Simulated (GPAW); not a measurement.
## STM contrast on 2H-MoTe2 monolayer

Aim: Tersoff-Hamann images of 2H-MoTe2 monolayer at several biases.

Method: GPAW, PAW setups; layer in a repeated cell with vacuum, relaxation of atoms and in-plane cell, in the first sound run; inputs show where later runs differ, in GPAW 26.7.0.

### 1. The structure

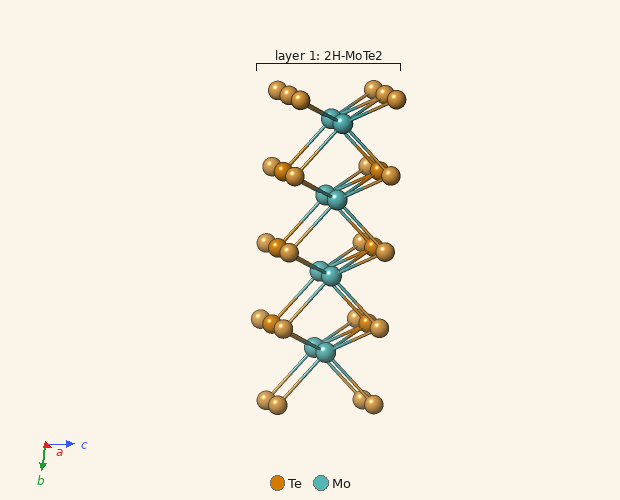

Start, viewed from the side, with the c axis across the page; tellurium orange, molybdenum teal. 1×3×1 cells are drawn. Some periodic images of atoms are drawn too.

The cell holds 3 atoms: 2 Te and 1 Mo. Its edges and angles: a = 3.550 Å, b = 3.550 Å, c = 21.774 Å, α = 90.0°, β = 90.0°, γ = 120.0°. Vacuum lies along c.

Coordinates:

```cif
data_structure
_symmetry_space_group_name_H-M 'P 1'
_symmetry_Int_Tables_number 1
_cell_length_a 3.5500
_cell_length_b 3.5500
_cell_length_c 21.7741
_cell_angle_alpha 90.000
_cell_angle_beta 90.000
_cell_angle_gamma 120.000
_cell_volume 237.64
loop_
_atom_site_label
_atom_site_type_symbol
_atom_site_fract_x
_atom_site_fract_y
_atom_site_fract_z
_atom_site_occupancy
Te1 Te 0.33333 0.66667 0.41334 1
Mo2 Mo 0.00000 0.00000 0.50000 1
Te3 Te 0.33333 0.66667 0.58667 1
```

### 2. Relaxing the atoms

Forces are removed first; all later runs use this geometry.

run.py

```python
import json
import numpy as np
from ase import Atoms
from ase.filters import FrechetCellFilter
from ase.optimize import BFGS
from gpaw import GPAW, PW

slab = Atoms(
    ['Te', 'Mo', 'Te'],
    positions=[
        [-0.00000, 2.04959, 9.00000],
        [0.00000, 0.00000, 10.88705],
        [-0.00000, 2.04959, 12.77410]],
    cell=[[3.55, 0.0, 0.0], [-1.775, 3.07439, 0.0], [0.0, 0.0, 21.7741]],
    pbc=[True, True, True])

slab.calc = GPAW(mode=PW(600), xc='PBE', kpts={'size': (9, 9, 1), 'gamma': True},
                 occupations={'name': 'fermi-dirac', 'width': 0.05}, nbands='160%',
                 convergence={'density': 1e-05}, maxiter=200,
                 symmetry={'tolerance': 1e-3}, txt='slab.txt')
result = {}
# The in-plane cell is free; stress needs a cell that repeats along all three vectors
path = []
opt = BFGS(FrechetCellFilter(slab, mask=[1, 1, 0, 0, 0, 1]), maxstep=0.2)
opt.attach(lambda: path.append((slab.get_potential_energy(), slab.positions.tolist(), slab.get_forces().tolist())))
result['relaxed'] = bool(opt.run(fmax=0.02, steps=45))
result['path'] = path
result['cell'] = slab.cell.tolist()
print('in-plane lattice', slab.cell.cellpar().round(4)[[0, 1, 5]])
energy = slab.get_potential_energy()
fermi = slab.calc.get_fermi_level()
v = slab.calc.get_electrostatic_potential().mean((0, 1)) - fermi
n = slab.calc.get_pseudo_density().mean((0, 1))
L = slab.cell[2, 2]
z = np.arange(len(v)) * L / len(v)
low, high = slab.positions[:, 2].min(), slab.positions[:, 2].max()
below, above = np.interp([low - 6.8, high + 6.8], z, v)
slopes = [np.interp(x, z, np.gradient(v, z)) for x in (low - 6.8, high + 6.8)]
eps = np.array([[slab.calc.get_eigenvalues(k, s) for k in range(len(slab.calc.get_ibz_k_points()))]
                for s in range(slab.calc.get_number_of_spins())]) - fermi
top, bottom = eps[eps < 0].max(), eps[eps > 0].min()
dipole = slab.get_dipole_moment()[2]
print(f'energy {energy:.4f} eV, Fermi level {fermi:.4f} eV, dipole {dipole:.5f} e A')
print(f'potential 6.8 A off the faces, from the Fermi level: lower {below:.4f} eV, upper {above:.4f} eV')
print(f'slope of the potential there: lower {slopes[0]:.5f}, upper {slopes[1]:.5f} eV/A')
print(f'nearest levels on the mesh: {top:.4f} and {bottom:.4f} eV')
print('magnetic moment', round(slab.get_magnetic_moment(), 3))
result.update(energy=energy, fermi=fermi, dipole=dipole, below=below, above=above, slopes=slopes, edges=[top, bottom],
              z=z.tolist(), v=v.tolist(), n=n.tolist(), positions=slab.positions.tolist(),
              forces=slab.get_forces(apply_constraint=False).tolist(), moments=slab.get_magnetic_moments().tolist())
json.dump(result, open('result.json', 'w'))
```

The run is started by

```console
$ OMP_NUM_THREADS=1 OPENBLAS_NUM_THREADS=1 python run.py
```

The log of the run:

```text
Step          Energy          fmax
BFGS:    0      -18.440344        0.979997
BFGS:    1      -18.470128        0.799364
BFGS:    2      -18.518875        0.216512
BFGS:    3      -18.520304        0.141659
BFGS:    4      -18.521476        0.094311
BFGS:    5      -18.523861        0.081099
BFGS:    6      -18.524450        0.032850
BFGS:    7      -18.524531        0.004726
in-plane lattice [  3.5469   3.5469 120.    ]
energy -18.5245 eV, Fermi level -0.2843 eV, dipole -0.00061 e A
potential 6.8 A off the faces, from the Fermi level: lower 4.3482 eV, upper 4.3482 eV
slope of the potential there: lower 0.00009, upper -0.00009 eV/A
nearest levels on the mesh: -0.5408 and 0.5380 eV
magnetic moment 0.0
```

The job ended after 3.8 min (1 thread of Arm Neoverse V2, shared host; peak memory 0.4 GiB).

This step gave:

| Quantity | Value |
| --- | --- |
| dipole along the normal | -6.13e-4 e·Å |
| levels nearest the Fermi level on the mesh | -0.5408, 0.5380 eV from the Fermi level |

The electrostatic potential energy of an electron (without an applied field's), less the Fermi level, planar mean by z:

```tsv
z (Å)	electrostatic potential energy of an electron (without an applied field's), less the Fermi level, planar mean (eV)
0	4.35
2	4.35
4	4.35
6	4.34
8	1.16
10	-4.62
12	-6.40
14	2.63
16	4.34
18	4.35
20	4.35
```

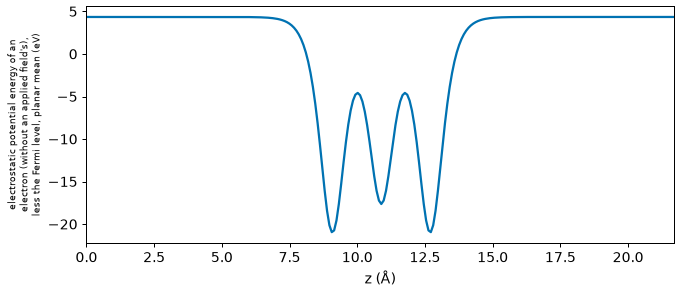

Electrostatic potential energy of an electron (without an applied field's), less the Fermi level, planar mean, plotted against z.

The pseudo valence density, planar mean oscillates, so the rows of the table below give means over windows of 1 Å about each position, cut where the curve ends. Its maxima inside the range that stand out by 2 % of the span (Å: e/Å³): 8.5: 0.296, 11.0: 1.26, 13.2: 0.296. Its minima: 9.1: 0.105, 12.7: 0.105.

The pseudo valence density, planar mean by z; means over each step:

```tsv
z (Å)	pseudo valence density, planar mean (e/Å³)
5	4.8e-5
6	7.4e-4
7	0.0118
8	0.142
9	0.214
10	0.421
11	0.942
12	0.347
13	0.211
14	0.0900
15	0.00639
16	3.9e-4
17	2.6e-5
```

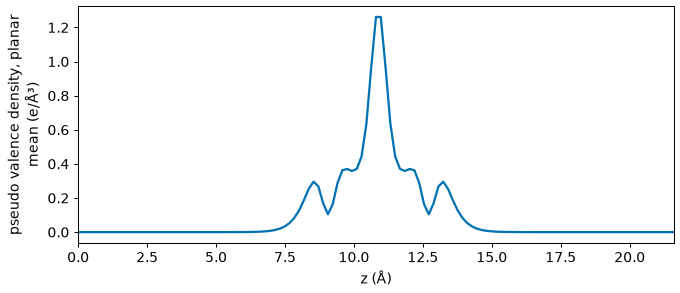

Pseudo valence density, planar mean against z.

The relaxation lowered the energy of the cell by 0.0842 eV (energies extrapolated to zero smearing; the optimiser's log prints free energies). The largest force left on a free atom is 0.0039 eV/Å.

### 3. The slab's potential

With the geometry fixed, the planar mean of the potential gives the vacuum level on each side.

This step: GPAW, PAW setups; slab in vacuum (GPAW 26.7.0).

The cell differs from the one that the last finished run ended in (c 21.774 → 21.612 Å).

run.py

```python
import json
import numpy as np
from ase import Atoms
from ase.dft.stm import STM
from gpaw import GPAW, PW

slab = Atoms(
    ['Te', 'Mo', 'Te'],
    positions=[
        [-0.00000, 2.04778, 9.00000],
        [0.00000, 0.00000, 10.80584],
        [-0.00000, 2.04778, 12.61167]],
    cell=[[3.54686, -0.0, 0.0], [-1.77343, 3.07167, 0.0], [0.0, 0.0, 21.6117]],
    pbc=[True, True, False])

slab.calc = GPAW(mode=PW(400), xc='PBE', kpts={'size': (9, 9, 1), 'gamma': True},
                 occupations={'name': 'fermi-dirac', 'width': 0.05}, nbands='160%',
                 convergence={'density': 1e-05}, maxiter=200,
                 poissonsolver={'dipolelayer': 'xy'},
                 symmetry={'tolerance': 1e-3}, txt='slab.txt')
result = {}
energy = slab.get_potential_energy()
fermi = slab.calc.get_fermi_level()
v = slab.calc.get_electrostatic_potential().mean((0, 1)) - fermi
n = slab.calc.get_pseudo_density().mean((0, 1))
L = slab.cell[2, 2]
z = np.arange(len(v)) * L / len(v)
low, high = slab.positions[:, 2].min(), slab.positions[:, 2].max()
below, above = np.interp([low - 6.8, high + 6.8], z, v)
slopes = [np.interp(x, z, np.gradient(v, z)) for x in (low - 6.8, high + 6.8)]
eps = np.array([[slab.calc.get_eigenvalues(k, s) for k in range(len(slab.calc.get_ibz_k_points()))]
                for s in range(slab.calc.get_number_of_spins())]) - fermi
top, bottom = eps[eps < 0].max(), eps[eps > 0].min()
dipole = slab.get_dipole_moment()[2]
print(f'energy {energy:.4f} eV, Fermi level {fermi:.4f} eV, dipole {dipole:.5f} e A')
print(f'potential 6.8 A off the faces, from the Fermi level: lower {below:.4f} eV, upper {above:.4f} eV')
print(f'slope of the potential there: lower {slopes[0]:.5f}, upper {slopes[1]:.5f} eV/A')
print(f'nearest levels on the mesh: {top:.4f} and {bottom:.4f} eV')
print('magnetic moment', round(slab.get_magnetic_moment(), 3))
result.update(energy=energy, fermi=fermi, dipole=dipole, below=below, above=above, slopes=slopes, edges=[top, bottom],
              z=z.tolist(), v=v.tolist(), n=n.tolist(), positions=slab.positions.tolist(),
              forces=slab.get_forces(apply_constraint=False).tolist(), moments=slab.get_magnetic_moments().tolist())

# Images need the states of the whole zone, up to time reversal
slab.calc = slab.calc.fixed_density(symmetry={'point_group': False}, txt='states.txt', nbands='280%',
                                    convergence={'bands': 'CBM+2.3'})
stm = STM(slab)
result['stm'] = []
for bias in [-1.5, 2.0]:
    height = high + 3.0
    current = stm.get_averaged_current(bias, height)
    x, y, h = stm.scan(bias, current)
    i, f = divmod(height / L * stm.ldos.shape[2], 1)
    I = abs((1 - f) * stm.ldos[:, :, int(i)] + f * stm.ldos[:, :, int(i) + 1])
    print(f'bias {bias} V: mean current at 3.0 A {current:.4e}, corrugation {np.ptp(h):.4f} A')
    result['stm'].append(dict(bias=bias, current=current, h=(h - high).tolist(), I=I.tolist()))
json.dump(result, open('result.json', 'w'))
```

The log of the run:

```text
energy -18.4758 eV, Fermi level -0.2528 eV, dipole -0.00094 e A
potential 6.8 A off the faces, from the Fermi level: lower 4.3451 eV, upper 4.3506 eV
slope of the potential there: lower 0.00008, upper -0.00008 eV/A
nearest levels on the mesh: -0.5407 and 0.5379 eV
magnetic moment 0.0
bias -1.5 V: mean current at 3.0 A 1.1529e-04, corrugation 0.4749 A
bias 2.0 V: mean current at 3.0 A 4.1305e-04, corrugation 0.1091 A
```

Elapsed: 91 s, on 1 thread; peak memory 0.37 GiB.

This step gave:

| Item | Value |
| --- | --- |
| dipole along the normal | -9.38e-4 e·Å |
| levels nearest the Fermi level on the mesh | -0.5407, 0.5379 eV from the Fermi level |
| upper work function | 4.351 eV |
| lower work function | 4.345 eV |
| corrugation -1.5 | 0.4749 Å |
| corrugation 2 | 0.1091 Å |
| upper ionisation energy | 4.891 eV |

The electrostatic potential energy of an electron (without an applied field's), less the Fermi level, planar mean by z:

```tsv
z (Å)	electrostatic potential energy of an electron (without an applied field's), less the Fermi level, planar mean (eV)
0	4.35
2	4.35
4	4.35
6	4.33
8	0.380
10	-4.83
12	-7.80
14	2.97
16	4.35
18	4.35
20	4.35
```

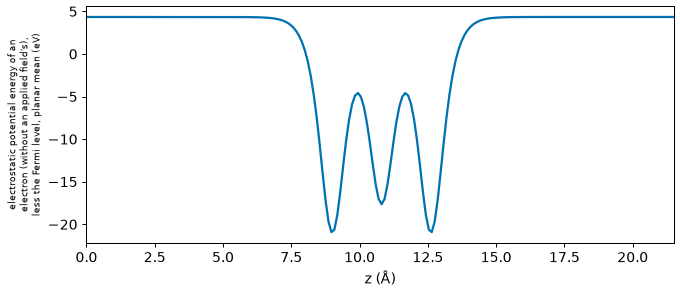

Electrostatic potential energy of an electron (without an applied field's), less the Fermi level, planar mean, plotted against z.

The pseudo valence density, planar mean oscillates, so the rows of the table below give means over windows of 2 Å about each position, cut where the curve ends. Its maxima inside the range that stand out by 2 % of the span (Å: e/Å³): 8.4: 0.293, 10.8: 1.31, 13.2: 0.293. Its minima: 9.1: 0.124, 12.5: 0.124.

The pseudo valence density, planar mean by z; means over each step:

```tsv
z (Å)	pseudo valence density, planar mean (e/Å³)
4	8.4e-6
6	0.00205
8	0.137
10	0.572
12	0.378
14	0.103
16	6.9e-4
18	3.0e-6
```

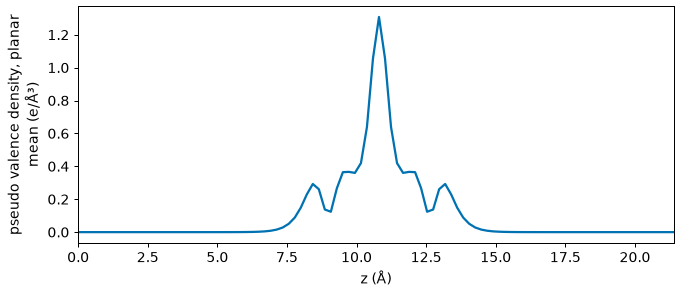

Pseudo valence density, planar mean, plotted against z.

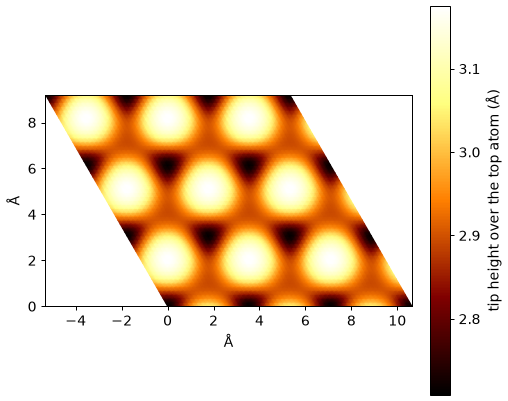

Tip height over the top atom over a1 and a2. Sample bias -1.5 V, constant current at the mean current 3.0 Å over the top atom. The cell is repeated, with its origin at the lower left corner.

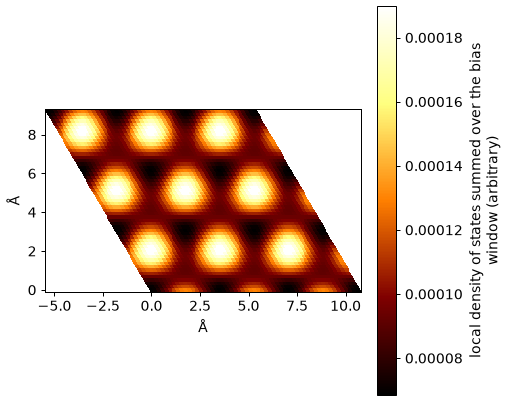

Local density of states summed over the bias window over a1 and a2. Sample bias -1.5 V, constant height 3.0 Å over the top atom. The cell is repeated, with its origin at the lower left corner.

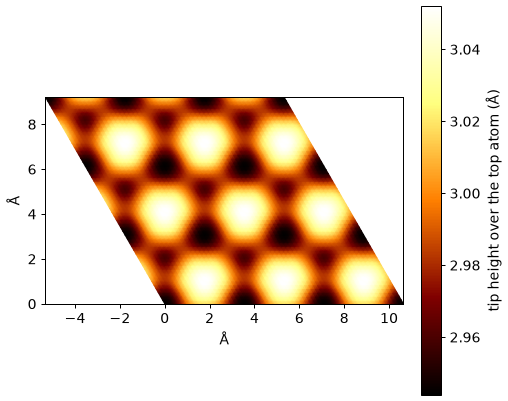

Tip height over the top atom over a1 and a2. Sample bias 2 V, constant current at the mean current 3.0 Å over the top atom. The cell is repeated, with its origin at the lower left corner.

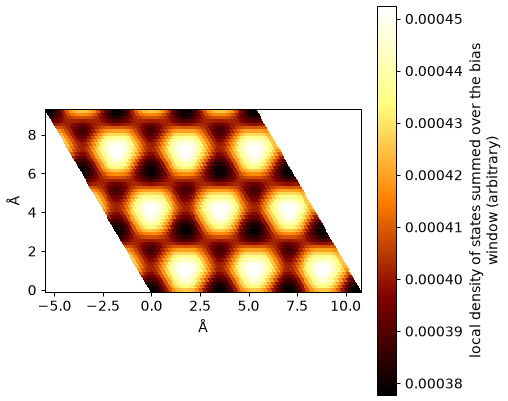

Local density of states summed over the bias window over a1 and a2. Sample bias 2 V, constant height 3.0 Å over the top atom. The cell is repeated, with its origin at the lower left corner.

The layer is gapped, so the Fermi level lies somewhere inside the gap, set by smearing and numerics, and these work functions are no property of the material; the band edges below the vacuum level are. The potential is flat to 7.6e-5 eV/Å where it is read, so the vacuum is wide enough.

### 4. A changed run

One more run, with changed settings.

Changes to run.py since step 3:

```diff
@@ -3,4 +3,4 @@
 from ase import Atoms
-from ase.dft.stm import STM
 from gpaw import GPAW, PW
+from gpaw.external import ConstantElectricField
 
@@ -13,3 +13,3 @@
     cell=[[3.54686, -0.0, 0.0], [-1.77343, 3.07167, 0.0], [0.0, 0.0, 21.6117]],
-    pbc=[True, True, False])
+    pbc=[True, True, True])
 
@@ -17,4 +17,4 @@
                  occupations={'name': 'fermi-dirac', 'width': 0.05}, nbands='160%',
-                 convergence={'density': 1e-05}, maxiter=200,
-                 poissonsolver={'dipolelayer': 'xy'},
+                 convergence={'density': 1e-05}, maxiter=50,
+                 external=ConstantElectricField(0.1, [0, 0, 1]),
                  symmetry={'tolerance': 1e-3}, txt='slab.txt')
@@ -42,16 +42,2 @@
               forces=slab.get_forces(apply_constraint=False).tolist(), moments=slab.get_magnetic_moments().tolist())
-
-# Images need the states of the whole zone, up to time reversal
-slab.calc = slab.calc.fixed_density(symmetry={'point_group': False}, txt='states.txt', nbands='280%',
-                                    convergence={'bands': 'CBM+2.3'})
-stm = STM(slab)
-result['stm'] = []
-for bias in [-1.5, 2.0]:
-    height = high + 3.0
-    current = stm.get_averaged_current(bias, height)
-    x, y, h = stm.scan(bias, current)
-    i, f = divmod(height / L * stm.ldos.shape[2], 1)
-    I = abs((1 - f) * stm.ldos[:, :, int(i)] + f * stm.ldos[:, :, int(i) + 1])
-    print(f'bias {bias} V: mean current at 3.0 A {current:.4e}, corrugation {np.ptp(h):.4f} A')
-    result['stm'].append(dict(bias=bias, current=current, h=(h - high).tolist(), I=I.tolist()))
 json.dump(result, open('result.json', 'w'))
```

The log of the run:

```text
energy -18.4785 eV, Fermi level -0.2541 eV, dipole 0.05343 e A
potential 6.8 A off the faces, from the Fermi level: lower 4.4401 eV, upper 4.2594 eV
slope of the potential there: lower 0.04114, upper 0.04098 eV/A
nearest levels on the mesh: -0.5407 and 0.5379 eV
magnetic moment 0.0
```

It took 70 s on 1 thread; peak memory 0.28 GiB.

The run finished. A setting was moved off its sound value on purpose, so it serves as a test and not as the result.

The fault put into the input: a field without a dipole layer in a repeating cell (field = 0.1, dipole = false and pbc_z = true).

The two runs compared:

```tsv
quantity	this run	sound run	difference
dipole along the normal (e·Å)	0.053430	-9.381e-4	0.0544
```

The two runs differ clearly in the dipole along the normal: 0.0534 e·Å against -9.4e-4 e·Å.

### 5. Results

- work function, upper and lower face (Fermi level placed in the gap by the smearing): 4.351 and 4.345 eV
- ionisation energy from the upper face (highest filled level on the mesh): 4.89 eV
- electron affinity from the upper face (lowest empty Kohn-Sham level on the mesh): 3.81 eV
- dipole along the normal: -9.4e-4 e Å, near the numerical noise
- corrugation at -1.5 V: 0.475 Å
- corrugation at 2 V: 0.109 Å

In words: The corrugation at constant current is largest at -1.5 V, where the tip height varies by 0.47 Å over the cell. Negative sample bias images filled states, positive bias empty ones. The levels nearest the Fermi level on the mesh lie 1.08 eV apart, so the slab is gapped there: the smearing puts the Fermi level inside the gap, and from either face the ionisation energy is the work function plus 0.54 eV. Both are Kohn-Sham levels on the mesh, and semilocal gaps are too small, so the affinity tends to come out too large and the ionisation energy too small. The images are of Tersoff-Hamann type: an s-wave tip, no tip-sample forces, heights closer than in a microscope. With elements this heavy, spin-orbit coupling can move band edges by tenths of an eV. Biases count from a Fermi level whose place in the gap is arbitrary, so only their reach past the band edges has a meaning. The small printed dipole stands for a step of 16 meV from the lower to the upper face, and the probes find 5.5 meV; values this small are near the numerical noise of both. The layer's cell and atoms come from the relaxation; spin-orbit coupling and temperature are left out.

[Logs are printed without paths, hosts, clocks, repeated set-up lines and the standing remarks that a program may print on its own settings, such as how far it seeks lower states.]

[Hosts, paths, dates, database ids (printed as entryN), source tags and the programs' standing remarks are cut or masked in the printed files.]
